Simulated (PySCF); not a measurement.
# doublet H2O− at 5 levels

Wanted: a comparison of 5 runs (UHF/STO-3G, UHF/3-21G, UB3LYP/6-31G*, UB2PLYP/aug-cc-pVTZ, USCS-MP2/aug-cc-pVTZ) of doublet H2O−. 

The results are computed with PySCF 2.14.0.

4 further runs of the same task are left out: 4 set aside as unsound or not needed.

## (1) The molecule

The species is H2O− (3 atoms), meant as a doublet with charge -1. SMILES of the parent species: `O`. The shape is that of a PBE0-D4/def2-TZVP optimisation. That shape belongs to the parent species and isn't relaxed for this state.

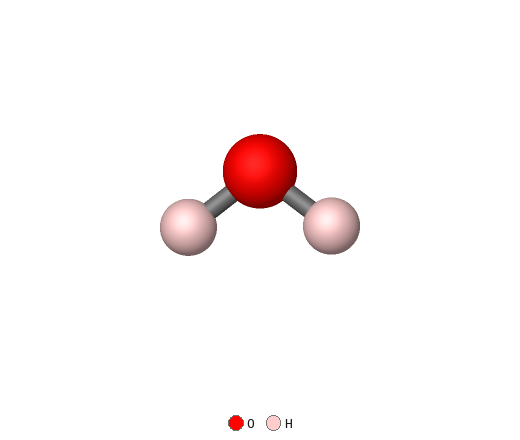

The structure, seen from a chosen angle (oxygen red, hydrogen pink).

## (2) The energy at UHF/STO-3G (run 1)

File calc.py:

```python
from pyscf import gto

mol = gto.Mole()
mol.atom = '''
O     -0.572020     0.378323    -0.265695
H      0.881557     1.036326     0.595831
H     -0.309537    -1.414649    -0.330135
'''
mol.spin = 1
mol.charge = -1
mol.verbose = 3
mol.basis = 'sto-3g'
mol.unit = 'bohr'
mol.max_memory = 1860
mol.build()

hf = mol.UHF()
hf.conv_tol = 1e-10
hf.kernel()
if not hf.converged:
    hf = hf.newton().run(hf.mo_coeff, hf.mo_occ)

e_final = hf.e_tot
print(f'total energy: {e_final:.8f} hartree')
```

Run with:

```sh
$ OMP_NUM_THREADS=1 python calc.py
```

The log of the run:

```text
converged SCF energy = -74.3792077419441  <S^2> = 0.75852807  2S+1 = 2.00851
total energy: -74.37920774 hartree
```

It took 0.54 s on 1 thread of Arm Neoverse V2, shared host; peak memory 0.12 GiB.

## (3) The energy at UHF/3-21G (run 2)

File input.py:

```python
from pyscf import gto

molecule = gto.Mole()
molecule.atom = '''
O     -0.572020     0.378323    -0.265695
H      0.881557     1.036326     0.595831
H     -0.309537    -1.414649    -0.330135
'''
molecule.verbose = 4
molecule.spin = 1
molecule.max_memory = 1860
molecule.unit = 'bohr'
molecule.basis = '3-21g'
molecule.charge = -1
molecule.build()

myscf = molecule.UHF()
myscf.conv_tol = 1e-10
myscf.kernel()
if not myscf.converged:
    myscf = myscf.newton().run(myscf.mo_coeff, myscf.mo_occ)

energy = myscf.e_tot
print('E(%s) = %.9f' % ('HF', energy))
```

Run with:

```sh
$ OMP_NUM_THREADS=1 python input.py
```

The log of the run:

```text
PySCF version 2.14.0

[INPUT] num. atoms = 3
[INPUT] num. electrons = 11
[INPUT] charge = -1
[INPUT] spin (= nelec alpha-beta = 2S) = 1
[INPUT] symmetry False subgroup None
[INPUT] Mole.unit = bohr
[INPUT] Symbol           X                Y                Z      unit          X                Y                Z       unit  Magmom
[INPUT]  1 O     -0.302699948190   0.200199909967  -0.140599739055 AA   -0.572020000000   0.378323000000  -0.265695000000 Bohr   0.0
[INPUT]  2 H      0.466499874527   0.548400102284   0.315300186760 AA    0.881557000000   1.036326000000   0.595831000000 Bohr   0.0
[INPUT]  3 H     -0.163799926337  -0.748600012251  -0.174699918527 AA   -0.309537000000  -1.414649000000  -0.330135000000 Bohr   0.0

nuclear repulsion = 9.17130155199795
number of shells = 9
number of NR pGTOs = 21
number of NR cGTOs = 13
basis = 3-21g
ecp = {}

[... 61 lines left out ...]
converged SCF energy = -75.3344639773026  <S^2> = 0.75833707  2S+1 = 2.0083198
E(HF) = -75.334463977
```

Wall time 0.54 s (1 thread of Arm Neoverse V2, shared host); peak memory 0.12 GiB.

Runs 3 to 4 aren't shown in full; the table further down has their settings and results.

## (4) A single-point energy at USCS-MP2/aug-cc-pVTZ (run 5)

File job.py:

```python
from pyscf import gto, scf, mp

mol = gto.M(
    atom='''
O       -0.302700       0.200200      -0.140600
H        0.466500       0.548400       0.315300
H       -0.163800      -0.748600      -0.174700
''',
    max_memory=1860,
    spin=1,
    charge=-1,
    basis='aug-cc-pvtz',
    verbose=3,
)

mf = scf.UHF(mol)
mf.conv_tol = 1e-10
mf.kernel()
if not mf.converged:
    mf = mf.newton().run(mf.mo_coeff, mf.mo_occ)

pt = mp.MP2(mf, frozen=1).run()
e_tot = mf.e_tot + 1.2 * pt.e_corr_os + pt.e_corr_ss / 3
print('E = %.10f Eh' % e_tot)
```

Run with:

```sh
$ OMP_NUM_THREADS=1 python job.py
```

The log of the run:

```text
converged SCF energy = -76.0314436981279  <S^2> = 0.75028615  2S+1 = 2.0002861
E(UMP2) = -76.3053744974271  E_corr = -0.273930799299192
E(SCS-UMP2) = -76.30133324704  E_corr = -0.269889548912117
E = -76.3013332470 Eh
```

Wall time 2.1 s (1 thread of Arm Neoverse V2, shared host); peak memory 0.2 GiB.

## (5) Overview of the runs

```
run                                level  integration grid  frozen core orbitals  energy (Eh)  HOMO energy (eV)  LUMO energy (eV)   ⟨S²⟩  wall time
  1                           UHF/STO-3G                 –                     –   -74.379208             15.40             32.26  0.759     0.54 s
  2                            UHF/3-21G                 –                     –   -75.334464              6.48             16.97  0.758     0.54 s
  3  UB3LYP/6-31G* (spherical functions)                 5                     –   -76.235717              7.55             10.28  0.751      1.8 s
  4                  UB2PLYP/aug-cc-pVTZ                 5                     1   -76.393214              1.35              3.31  0.750      8.7 s
  5                 USCS-MP2/aug-cc-pVTZ                 –                     1   -76.301333              0.78              3.87  0.750      2.1 s
```

## (6) What came out

| quantity | value |
| --- | --- |
| run 5: total energy | -76.30133 Eh |
| run 5: HOMO energy (Hartree–Fock orbitals) (highest over α and β) | 0.78 eV |
| run 5: LUMO energy (Hartree–Fock orbitals) (lowest over α and β) | 3.87 eV |
| run 5: correlation energy (1 core orbital frozen) | -269.9 mEh |
| run 5: ⟨S²⟩ of the reference determinant | 0.750 |

In words: Totals of different functionals can't be ranked against each other. In runs 1, 2, 3, 4, 5 the HOMO lies above zero, so the outermost electron may be held by the basis alone. In run 1 the basis is minimal, so the values are rough. All runs together took 14 s, the longest 8.7 s.
